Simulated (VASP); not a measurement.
Run report: In2GeO4, geometry relaxation (part 1 of 5)

- system: In2GeO4 (7 atoms in the cell)
- method: Kohn-Sham DFT of a periodic cell, PBE, VASP PAW PBE potentials, recommended, no spin polarisation (VASP 6.6.1)

The structure was built on a prototype by a generator; it need not be a known phase.

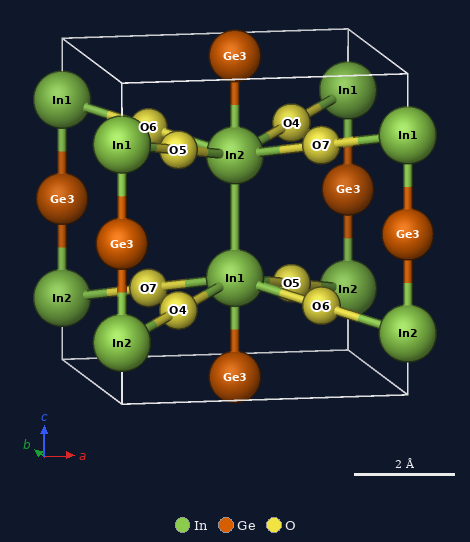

*The structure as given in the input (ball-and-stick view of the cell 2 times as large as that of the calculation, set on its symmetry axes, seen slightly off an axis; atoms are numbered from 1 in the order of the input).*

INCAR:
```
ALGO = Fast
EDIFF = 1E-4
EDIFFG = -0.08
ENCUT = 520
GGA = PE
IBRION = 2
ISIF = 3
ISMEAR = 0
LASPH = True
LCHARG = False
LREAL = False
LWAVE = False
NELM = 60
NSW = 24
PREC = Normal
SIGMA = 0.15
```

KPOINTS:
```
k-points
0
Gamma
  4 4 4
```

POSCAR:
```
In2GeO4
1.0
   -2.9376190000      2.9376190000      3.2701389100
    2.9376190000     -2.9376190000      3.2701389100
    2.9376190000      2.9376190000     -3.2701389100
In Ge O
2 1 4
Direct
    0.8087227300      0.8087227300      0.0000000000
    0.1912772700      0.1912772700      0.0000000000
    0.5000000000      0.5000000000      0.0000000000
    0.5000000000      0.5000000000      0.5000000000
    0.0000000000      0.0000000000      0.5000000000
    0.5000000000      0.0000000000      0.0000000000
    0.0000000000      0.5000000000      0.0000000000
```

Launched with:
```bash
cat potpaw_PBE.64/In_d/POTCAR potpaw_PBE.64/Ge_d/POTCAR potpaw_PBE.64/O/POTCAR > POTCAR
mpirun -np 1 vasp_std > vasp.out
```

OSZICAR:
```
N       E                     dE             d eps       ncg     rms          rms(c)
DAV:   1     0.829155607366E+03    0.82916E+03   -0.31500E+04  1184   0.310E+03
DAV:   2     0.131800205495E+03   -0.69736E+03   -0.67031E+03  1064   0.847E+02
DAV:   3    -0.198740558390E+02   -0.15167E+03   -0.14444E+03  1156   0.265E+02
DAV:   4    -0.313540752744E+02   -0.11480E+02   -0.11240E+02  1120   0.837E+01
DAV:   5    -0.317760198599E+02   -0.42194E+00   -0.42169E+00  1238   0.158E+01    0.210E+01
RMM:   6    -0.243417360220E+02    0.74343E+01   -0.28021E+01  1258   0.286E+01    0.104E+01
RMM:   7    -0.237996047696E+02    0.54213E+00   -0.38232E+00  1257   0.187E+01    0.571E+00
RMM:   8    -0.238460002062E+02   -0.46395E-01   -0.18422E+00  1399   0.622E+00    0.147E+00
RMM:   9    -0.238510333848E+02   -0.50332E-02   -0.40404E-01  1411   0.487E+00    0.537E-01
RMM:  10    -0.238805334187E+02   -0.29500E-01   -0.33518E-01  1575   0.245E+00    0.619E-01
RMM:  11    -0.238887290565E+02   -0.81956E-02   -0.11101E-01  1424   0.196E+00    0.362E-01
RMM:  12    -0.238954812491E+02   -0.67522E-02   -0.86970E-02  1512   0.117E+00    0.263E-01
RMM:  13    -0.238997733131E+02   -0.42921E-02   -0.49821E-02  1411   0.817E-01    0.372E-01
RMM:  14    -0.239023803227E+02   -0.26070E-02   -0.27919E-02  1125   0.597E-01    0.563E-01
RMM:  15    -0.239044275117E+02   -0.20472E-02   -0.22566E-02  1074   0.473E-01    0.507E-01
RMM:  16    -0.239051090472E+02   -0.68154E-03   -0.99894E-03  1020   0.354E-01    0.457E-01
RMM:  17    -0.239060489940E+02   -0.93995E-03   -0.95276E-03   953   0.281E-01    0.529E-01
RMM:  18    -0.239058328034E+02    0.21619E-03   -0.47250E-03   990   0.234E-01    0.313E-01
RMM:  19    -0.239056340946E+02    0.19871E-03   -0.32530E-03  1007   0.208E-01    0.173E-01
RMM:  20    -0.239057413785E+02   -0.10728E-03   -0.28313E-03   993   0.195E-01    0.184E-01
RMM:  21    -0.239058497780E+02   -0.10840E-03   -0.15232E-03   888   0.139E-01    0.199E-01
RMM:  22    -0.239059622268E+02   -0.11245E-03   -0.13237E-03   774   0.104E-01    0.195E-01
RMM:  23    -0.239059997554E+02   -0.37529E-04   -0.79410E-04   782   0.104E-01
   1 F= -.23906000E+02 E0= -.23885304E+02  d E =-.239060E+02
       N       E                     dE             d eps       ncg     rms          rms(c)
DAV:   1    -0.349274618379E+02   -0.11021E+02   -0.72390E+03  1156   0.834E+02    0.139E+02
RMM:   2     0.158838178165E+02    0.50811E+02   -0.52227E+02  1548   0.203E+02    0.663E+01
RMM:   3     0.981048244468E+01   -0.60733E+01   -0.32691E+02  1434   0.170E+02    0.736E+01
RMM:   4     0.259200230439E+01   -0.72185E+01   -0.15447E+02  1411   0.852E+01    0.400E+01
RMM:   5    -0.108245536693E+01   -0.36745E+01   -0.51994E+01  1395   0.459E+01    0.533E+01
RMM:   6     0.271314648639E+00    0.13538E+01   -0.12213E+01  1468   0.229E+01    0.602E+01
RMM:   7     0.811211463276E+00    0.53990E+00   -0.92702E+00  1484   0.146E+01    0.438E+01
RMM:   8     0.794730831233E+00   -0.16481E-01   -0.27062E+00  1428   0.117E+01    0.280E+01
RMM:   9     0.716729269993E+00   -0.78002E-01   -0.19999E+00  1567   0.652E+00    0.303E+01
RMM:  10     0.652737230078E+00   -0.63992E-01   -0.86477E-01  1584   0.458E+00    0.274E+01
RMM:  11     0.611653162418E+00   -0.41084E-01   -0.77345E-01  1524   0.386E+00    0.178E+01
RMM:  12     0.585871797801E+00   -0.25781E-01   -0.67979E-01  1495   0.350E+00    0.168E+01
RMM:  13     0.549598066434E+00   -0.36274E-01   -0.41211E-01  1513   0.276E+00    0.145E+01
RMM:  14     0.516207621563E+00   -0.33390E-01   -0.33408E-01  1515   0.221E+00    0.147E+01
RMM:  15     0.501509170971E+00   -0.14698E-01   -0.25747E-01  1452   0.227E+00    0.992E+00
RMM:  16     0.485417619092E+00   -0.16092E-01   -0.22125E-01  1445   0.207E+00    0.648E+00
RMM:  17     0.472058673610E+00   -0.13359E-01   -0.15475E-01  1548   0.170E+00    0.438E+00
RMM:  18     0.458336837249E+00   -0.13722E-01   -0.13442E-01  1480   0.141E+00    0.330E+00
RMM:  19     0.447729130143E+00   -0.10608E-01   -0.98017E-02  1349   0.122E+00    0.311E+00
RMM:  20     0.439012450789E+00   -0.87167E-02   -0.88708E-02  1275   0.106E+00    0.320E+00
RMM:  21     0.430333267727E+00   -0.86792E-02   -0.69115E-02  1442   0.109E+00    0.152E+00
RMM:  22     0.422906576601E+00   -0.74267E-02   -0.64597E-02  1311   0.903E-01    0.156E+00
RMM:  23     0.417591851276E+00   -0.53147E-02   -0.47693E-02  1249   0.814E-01    0.159E+00
RMM:  24     0.413438369649E+00   -0.41535E-02   -0.42168E-02  1210   0.724E-01    0.156E+00
RMM:  25     0.410731170148E+00   -0.27072E-02   -0.32598E-02  1221   0.676E-01    0.137E+00
RMM:  26     0.407670367698E+00   -0.30608E-02   -0.28210E-02  1170   0.599E-01    0.137E+00
RMM:  27     0.404806850865E+00   -0.28635E-02   -0.24190E-02  1115   0.557E-01    0.138E+00
RMM:  28     0.403082098723E+00   -0.17248E-02   -0.19615E-02  1082   0.510E-01    0.137E+00
RMM:  29     0.401185543737E+00   -0.18966E-02   -0.17663E-02  1057   0.474E-01    0.137E+00
RMM:  30     0.399782794036E+00   -0.14027E-02   -0.14540E-02  1085   0.440E-01    0.136E+00
RMM:  31     0.398395277844E+00   -0.13875E-02   -0.13430E-02  1046   0.414E-01    0.136E+00
RMM:  32     0.397224455299E+00   -0.11708E-02   -0.10993E-02  1067   0.387E-01    0.137E+00
RMM:  33     0.396672620360E+00   -0.55183E-03   -0.10219E-02  1087   0.372E-01    0.132E+00
RMM:  34     0.399219191328E+00    0.25466E-02   -0.90224E-03  1357   0.414E-01    0.110E+00
RMM:  35     0.399333195470E+00    0.11400E-03   -0.83721E-03  1249   0.365E-01    0.107E+00
RMM:  36     0.399438142358E+00    0.10495E-03   -0.67562E-03  1211   0.344E-01    0.109E+00
RMM:  37     0.398906097508E+00   -0.53204E-03   -0.67744E-03  1188   0.310E-01    0.111E+00
RMM:  38     0.398501309796E+00   -0.40479E-03   -0.52590E-03  1132   0.289E-01    0.114E+00
RMM:  39     0.398304977211E+00   -0.19633E-03   -0.52996E-03  1115   0.268E-01    0.115E+00
RMM:  40     0.397952477474E+00   -0.35250E-03   -0.47592E-03  1079   0.248E-01    0.116E+00
RMM:  41     0.397662945493E+00   -0.28953E-03   -0.41587E-03  1084   0.241E-01    0.117E+00
RMM:  42     0.397511491656E+00   -0.15145E-03   -0.40190E-03  1053   0.230E-01    0.116E+00
RMM:  43     0.398056755176E+00    0.54526E-03   -0.41229E-03  1222   0.251E-01    0.110E+00
RMM:  44     0.397921109425E+00   -0.13565E-03   -0.35453E-03  1072   0.218E-01    0.108E+00
RMM:  45     0.398080087482E+00    0.15898E-03   -0.33711E-03  1194   0.227E-01    0.102E+00
RMM:  46     0.398442859145E+00    0.36277E-03   -0.34585E-03  1214   0.231E-01    0.919E-01
RMM:  47     0.398415522912E+00   -0.27336E-04   -0.28568E-03  1125   0.202E-01    0.810E-01
RMM:  48     0.398600789293E+00    0.18527E-03   -0.32262E-03  1209   0.212E-01    0.714E-01
RMM:  49     0.398925436400E+00    0.32465E-03   -0.30602E-03  1246   0.226E-01    0.558E-01
RMM:  50     0.399021653591E+00    0.96217E-04   -0.33726E-03  1252   0.223E-01    0.428E-01
RMM:  51     0.398988885105E+00   -0.32768E-04   -0.29376E-03  1234   0.213E-01    0.318E-01
RMM:  52     0.398905206341E+00   -0.83679E-04   -0.35276E-03  1237   0.225E-01    0.182E-01
RMM:  53     0.398770107982E+00   -0.13510E-03   -0.27420E-03  1240   0.212E-01    0.968E-02
RMM:  54     0.398524202027E+00   -0.24591E-03   -0.30008E-03  1182   0.195E-01    0.471E-02
RMM:  55     0.398289326909E+00   -0.23488E-03   -0.24865E-03  1091   0.183E-01    0.389E-02
RMM:  56     0.398033854594E+00   -0.25547E-03   -0.25939E-03  1074   0.170E-01    0.504E-02
RMM:  57     0.397832703316E+00   -0.20115E-03   -0.20591E-03   992   0.163E-01    0.485E-02
RMM:  58     0.397594200213E+00   -0.23850E-03   -0.24284E-03   916   0.151E-01    0.609E-02
RMM:  59     0.397443422022E+00   -0.15078E-03   -0.16546E-03   953   0.153E-01    0.568E-02
RMM:  60     0.397230308664E+00   -0.21311E-03   -0.21949E-03   900   0.149E-01
   2 F= 0.39723031E+00 E0= 0.41952754E+00  d E =0.243032E+02
       N       E                     dE             d eps       ncg     rms          rms(c)
DAV:   1    -0.313585190544E+02   -0.31756E+02   -0.69423E+02  1272   0.159E+02    0.267E+01
RMM:   2    -0.275009244862E+02    0.38576E+01   -0.88772E+01  1329   0.606E+01    0.108E+01
RMM:   3    -0.274304908322E+02    0.70434E-01   -0.22109E+01  1431   0.326E+01    0.616E+00
RMM:   4    -0.271571351416E+02    0.27336E+00   -0.44884E+00  1428   0.147E+01    0.362E+00
RMM:   5    -0.272137956189E+02   -0.56660E-01   -0.24079E+00  1545   0.766E+00    0.279E+00
RMM:   6    -0.272739240991E+02   -0.60128E-01   -0.66321E-01  1584   0.433E+00    0.170E+00
RMM:   7    -0.272740109993E+02   -0.86900E-04   -0.32191E-01  1470   0.287E+00    0.478E-01
RMM:   8    -0.272912579105E+02   -0.17247E-01   -0.21067E-01  1492   0.208E+00    0.309E-01
RMM:   9    -0.273057931659E+02   -0.14535E-01   -0.16016E-01  1534   0.133E+00    0.159E-01
RMM:  10    -0.273156615761E+02   -0.98684E-02   -0.10619E-01  1471   0.101E+00    0.765E-02
RMM:  11    -0.273246965402E+02   -0.90350E-02   -0.91990E-02  1162   0.773E-01    0.965E-02
RMM:  12    -0.273312085364E+02   -0.65120E-02   -0.67295E-02  1066   0.647E-01    0.700E-02
RMM:  13    -0.273373563108E+02   -0.61478E-02   -0.61978E-02   977   0.545E-01    0.123E-01
RMM:  14    -0.273421560477E+02   -0.47997E-02   -0.48752E-02   989   0.498E-01    0.819E-02
RMM:  15    -0.273469285532E+02   -0.47725E-02   -0.47150E-02   906   0.424E-01    0.123E-01
RMM:  16    -0.273627246292E+02   -0.15796E-01   -0.40956E-02   938   0.399E-01    0.334E-01
RMM:  17    -0.274067058256E+02   -0.43981E-01   -0.18401E-01   901   0.388E-01    0.346E-01
RMM:  18    -0.274104166395E+02   -0.37108E-02   -0.49108E-02   867   0.383E-01    0.338E-01
RMM:  19    -0.274151253029E+02   -0.47087E-02   -0.50896E-02   852   0.316E-01    0.343E-01
RMM:  20    -0.274178898536E+02   -0.27646E-02   -0.30444E-02   773   0.285E-01    0.337E-01
RMM:  21    -0.274204488981E+02   -0.25590E-02   -0.26917E-02   663   0.254E-01    0.332E-01
RMM:  22    -0.274225201568E+02   -0.20713E-02   -0.21981E-02   708   0.235E-01    0.337E-01
RMM:  23    -0.274242395091E+02   -0.17194E-02   -0.17371E-02   729   0.220E-01    0.329E-01
RMM:  24    -0.274260871214E+02   -0.18476E-02   -0.16799E-02   887   0.220E-01    0.311E-01
RMM:  25    -0.274271618998E+02   -0.10748E-02   -0.12862E-02   744   0.208E-01    0.318E-01
RMM:  26    -0.274283845197E+02   -0.12226E-02   -0.12308E-02   612   0.178E-01    0.312E-01
RMM:  27    -0.274294083749E+02   -0.10239E-02   -0.10598E-02   566   0.163E-01    0.309E-01
RMM:  28    -0.274305025918E+02   -0.10942E-02   -0.99769E-03   731   0.160E-01    0.296E-01
RMM:  29    -0.274313805267E+02   -0.87793E-03   -0.91153E-03   661   0.155E-01    0.293E-01
RMM:  30    -0.274321952729E+02   -0.81475E-03   -0.81846E-03   600   0.142E-01    0.288E-01
RMM:  31    -0.274330448965E+02   -0.84962E-03   -0.83018E-03   734   0.143E-01    0.279E-01
RMM:  32    -0.274337728849E+02   -0.72799E-03   -0.73761E-03   661   0.134E-01    0.265E-01
RMM:  33    -0.274344675190E+02   -0.69463E-03   -0.75918E-03   545   0.127E-01    0.262E-01
RMM:  34    -0.274351415557E+02   -0.67404E-03   -0.68020E-03   511   0.123E-01    0.259E-01
RMM:  35    -0.274358108064E+02   -0.66925E-03   -0.72041E-03   631   0.126E-01    0.241E-01
RMM:  36    -0.274364229854E+02   -0.61218E-03   -0.62995E-03   571   0.114E-01    0.236E-01
RMM:  37    -0.274370684163E+02   -0.64543E-03   -0.66497E-03   553   0.116E-01    0.232E-01
RMM:  38    -0.274376239175E+02   -0.55550E-03   -0.59175E-03   538   0.115E-01    0.227E-01
RMM:  39    -0.274382208987E+02   -0.59698E-03   -0.63352E-03   733   0.125E-01    0.214E-01
RMM:  40    -0.274387566120E+02   -0.53571E-03   -0.56462E-03   663   0.119E-01    0.216E-01
RMM:  41    -0.274393510377E+02   -0.59443E-03   -0.58972E-03   614   0.113E-01    0.219E-01
RMM:  42    -0.274400389076E+02   -0.68787E-03   -0.54618E-03   779   0.132E-01    0.230E-01
RMM:  43    -0.274405549143E+02   -0.51601E-03   -0.54163E-03   684   0.121E-01    0.228E-01
RMM:  44    -0.274411895734E+02   -0.63466E-03   -0.50591E-03   852   0.131E-01    0.236E-01
RMM:  45    -0.274417971734E+02   -0.60760E-03   -0.51986E-03   867   0.122E-01    0.222E-01
RMM:  46    -0.274425369688E+02   -0.73980E-03   -0.49301E-03   896   0.123E-01    0.225E-01
RMM:  47    -0.274429971835E+02   -0.46021E-03   -0.47764E-03   740   0.110E-01    0.229E-01
RMM:  48    -0.274433296983E+02   -0.33251E-03   -0.44365E-03   602   0.108E-01    0.231E-01
RMM:  49    -0.274437898064E+02   -0.46011E-03   -0.44387E-03   655   0.104E-01    0.233E-01
RMM:  50    -0.274442764212E+02   -0.48661E-03   -0.43005E-03   757   0.120E-01    0.237E-01
RMM:  51    -0.274446009084E+02   -0.32449E-03   -0.43283E-03   811   0.120E-01    0.229E-01
RMM:  52    -0.274446880573E+02   -0.87149E-04   -0.40596E-03   760   0.115E-01    0.199E-01
RMM:  53    -0.274450407069E+02   -0.35265E-03   -0.40399E-03   679   0.112E-01    0.188E-01
RMM:  54    -0.274453299665E+02   -0.28926E-03   -0.39461E-03   717   0.114E-01    0.173E-01
RMM:  55    -0.274454963167E+02   -0.16635E-03   -0.39876E-03   771   0.120E-01    0.147E-01
RMM:  56    -0.274456725264E+02   -0.17621E-03   -0.40042E-03   836   0.125E-01    0.115E-01
RMM:  57    -0.274460418316E+02   -0.36931E-03   -0.39394E-03   745   0.110E-01    0.107E-01
RMM:  58    -0.274463924334E+02   -0.35060E-03   -0.38047E-03   655   0.997E-02    0.104E-01
RMM:  59    -0.274467294369E+02   -0.33700E-03   -0.37157E-03   595   0.986E-02    0.103E-01
RMM:  60    -0.274469956859E+02   -0.26625E-03   -0.35614E-03   660   0.102E-01
   3 F= -.27446996E+02 E0= -.27408017E+02  d E =-.354100E+01
       N       E                     dE             d eps       ncg     rms          rms(c)
DAV:   1    -0.286233779452E+02   -0.11766E+01   -0.37227E+01  1292   0.418E+01    0.672E+00
RMM:   2    -0.282235715449E+02    0.39981E+00   -0.32707E+00  1241   0.128E+01    0.260E+00
RMM:   3    -0.281606428274E+02    0.62929E-01   -0.77071E-01  1383   0.638E+00    0.135E+00
RMM:   4    -0.281498499583E+02    0.10793E-01   -0.29710E-01  1453   0.298E+00    0.852E-01
RMM:   5    -0.281533301114E+02   -0.34802E-02   -0.91798E-02  1565   0.163E+00    0.640E-01
RMM:   6    -0.281583335197E+02   -0.50034E-02   -0.56297E-02  1620   0.852E-01    0.106E-01
RMM:   7    -0.281602582978E+02   -0.19248E-02   -0.20705E-02  1444   0.537E-01    0.158E-01
RMM:   8    -0.281629550091E+02   -0.26967E-02   -0.25664E-02  1218   0.326E-01    0.267E-01
RMM:   9    -0.282523108804E+02   -0.89356E-01   -0.41402E-02   988   0.250E-01    0.401E-01
RMM:  10    -0.283157205323E+02   -0.63410E-01   -0.62459E-01   960   0.375E-01    0.382E-01
RMM:  11    -0.283481389702E+02   -0.32418E-01   -0.32938E-01   884   0.296E-01    0.385E-01
RMM:  12    -0.283559254375E+02   -0.77865E-02   -0.86715E-02   842   0.248E-01    0.389E-01
RMM:  13    -0.283777470822E+02   -0.21822E-01   -0.22076E-01   774   0.205E-01    0.394E-01
RMM:  14    -0.283815496166E+02   -0.38025E-02   -0.43436E-02   690   0.177E-01    0.399E-01
RMM:  15    -0.283913211726E+02   -0.97716E-02   -0.96127E-02   806   0.165E-01    0.416E-01
RMM:  16    -0.283935049956E+02   -0.21838E-02   -0.27159E-02   759   0.152E-01    0.399E-01
RMM:  17    -0.283970875616E+02   -0.35826E-02   -0.40117E-02   890   0.164E-01    0.361E-01
RMM:  18    -0.283987893657E+02   -0.17018E-02   -0.18734E-02   752   0.136E-01    0.345E-01
RMM:  19    -0.284006657985E+02   -0.18764E-02   -0.19514E-02   658   0.116E-01    0.336E-01
RMM:  20    -0.284019276337E+02   -0.12618E-02   -0.13339E-02   639   0.112E-01    0.332E-01
RMM:  21    -0.284030456289E+02   -0.11180E-02   -0.11606E-02   515   0.101E-01    0.333E-01
RMM:  22    -0.284039197733E+02   -0.87414E-03   -0.97050E-03   728   0.109E-01    0.309E-01
RMM:  23    -0.284046551267E+02   -0.73535E-03   -0.81607E-03   756   0.118E-01    0.280E-01
RMM:  24    -0.284053628669E+02   -0.70774E-03   -0.75076E-03   819   0.118E-01    0.250E-01
RMM:  25    -0.284060061447E+02   -0.64328E-03   -0.63254E-03   820   0.109E-01    0.224E-01
RMM:  26    -0.284065993074E+02   -0.59316E-03   -0.58109E-03   744   0.102E-01    0.212E-01
RMM:  27    -0.284071264644E+02   -0.52716E-03   -0.50565E-03   711   0.100E-01    0.209E-01
RMM:  28    -0.284075694870E+02   -0.44302E-03   -0.46698E-03   627   0.985E-02    0.209E-01
RMM:  29    -0.284080929849E+02   -0.52350E-03   -0.43108E-03   771   0.106E-01    0.192E-01
RMM:  30    -0.284086494255E+02   -0.55644E-03   -0.40208E-03   799   0.107E-01    0.188E-01
RMM:  31    -0.284090366662E+02   -0.38724E-03   -0.36022E-03   662   0.908E-02    0.193E-01
RMM:  32    -0.284093507487E+02   -0.31408E-03   -0.32097E-03   554   0.876E-02    0.195E-01
RMM:  33    -0.284097811111E+02   -0.43036E-03   -0.30338E-03   741   0.997E-02    0.199E-01
RMM:  34    -0.284100424981E+02   -0.26139E-03   -0.27041E-03   720   0.972E-02    0.197E-01
RMM:  35    -0.284102286444E+02   -0.18615E-03   -0.26097E-03   704   0.101E-01    0.187E-01
RMM:  36    -0.284104230570E+02   -0.19441E-03   -0.23964E-03   664   0.925E-02    0.181E-01
RMM:  37    -0.284106284784E+02   -0.20542E-03   -0.23877E-03   637   0.902E-02    0.171E-01
RMM:  38    -0.284107636446E+02   -0.13517E-03   -0.21917E-03   642   0.912E-02    0.153E-01
RMM:  39    -0.284108800669E+02   -0.11642E-03   -0.21934E-03   612   0.966E-02    0.145E-01
RMM:  40    -0.284110404817E+02   -0.16041E-03   -0.20659E-03   533   0.816E-02    0.142E-01
RMM:  41    -0.284112166169E+02   -0.17614E-03   -0.19571E-03   493   0.796E-02    0.140E-01
RMM:  42    -0.284113105523E+02   -0.93935E-04   -0.18212E-03   583   0.885E-02    0.133E-01
RMM:  43    -0.284114697559E+02   -0.15920E-03   -0.18297E-03   555   0.892E-02    0.131E-01
RMM:  44    -0.284116252707E+02   -0.15551E-03   -0.16339E-03   584   0.908E-02    0.132E-01
RMM:  45    -0.284117527877E+02   -0.12752E-03   -0.17491E-03   661   0.101E-01    0.132E-01
RMM:  46    -0.284117738526E+02   -0.21065E-04   -0.16129E-03   733   0.937E-02    0.122E-01
RMM:  47    -0.284118687455E+02   -0.94893E-04   -0.16067E-03   574   0.864E-02    0.116E-01
RMM:  48    -0.284119541185E+02   -0.85373E-04   -0.15040E-03   670   0.902E-02    0.109E-01
RMM:  49    -0.284120644204E+02   -0.11030E-03   -0.14580E-03   584   0.786E-02    0.104E-01
RMM:  50    -0.284121532129E+02   -0.88792E-04   -0.13790E-03   558   0.817E-02    0.972E-02
RMM:  51    -0.284122718240E+02   -0.11861E-03   -0.13439E-03   489   0.813E-02    0.970E-02
RMM:  52    -0.284123580965E+02   -0.86272E-04   -0.13219E-03   686   0.932E-02    0.100E-01
RMM:  53    -0.284124299575E+02   -0.71861E-04   -0.12672E-03   628   0.826E-02    0.943E-02
RMM:  54    -0.284125419829E+02   -0.11203E-03   -0.12061E-03   636   0.838E-02    0.953E-02
RMM:  55    -0.284126089289E+02   -0.66946E-04   -0.11545E-03   592   0.802E-02    0.906E-02
RMM:  56    -0.284126453969E+02   -0.36468E-04   -0.11692E-03   719   0.949E-02    0.806E-02
RMM:  57    -0.284126824861E+02   -0.37089E-04   -0.13133E-03   815   0.121E-01    0.556E-02
```

Timing: the PBE cell relaxation behind this (7 atoms in its input) needed 8.3 min of wall time on one MPI rank of Intel Xeon 6975P-C (Granite Rapids). The host was shared with other jobs, which can slow a run.
